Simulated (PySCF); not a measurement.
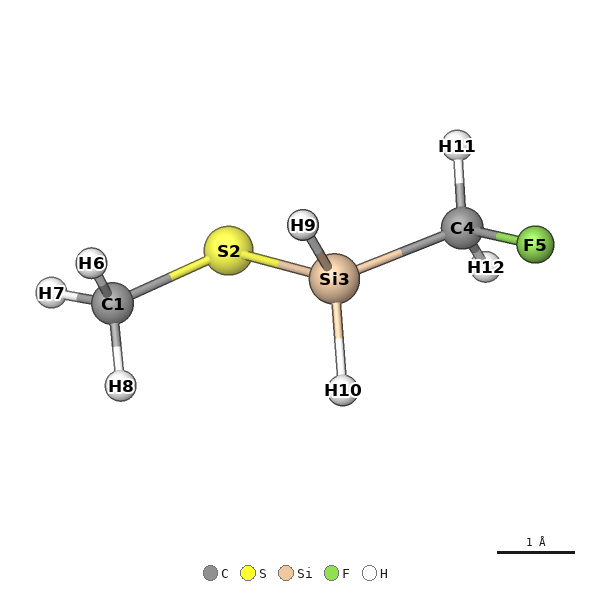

Numbered structure. The geometry was computed by an optimisation with PBE0-D3(BJ)/def2-SVP. No frequency run is at hand to confirm it as a minimum.

Give the bond lengths.

| bond | length (Å) | order |
| --- | --- | --- |
| C1–S2 | 1.823 | single |
| C1–H6 | 1.099 | single |
| C1–H7 | 1.098 | single |
| C1–H8 | 1.099 | single |
| S2–Si3 | 2.143 | single |
| Si3–C4 | 1.899 | single |
| Si3–H9 | 1.495 | single |
| Si3–H10 | 1.494 | single |
| C4–F5 | 1.380 | single |
| C4–H11 | 1.104 | single |
| C4–H12 | 1.104 | single |

Timing: the PBE0-D3(BJ)/def2-SVP geometry optimisation behind this (12 atoms in its input) took 33 s (wall time) on one thread of Arm Neoverse V1, with a peak memory of 0.46 GiB. The host was shared with other jobs, which can slow a run.
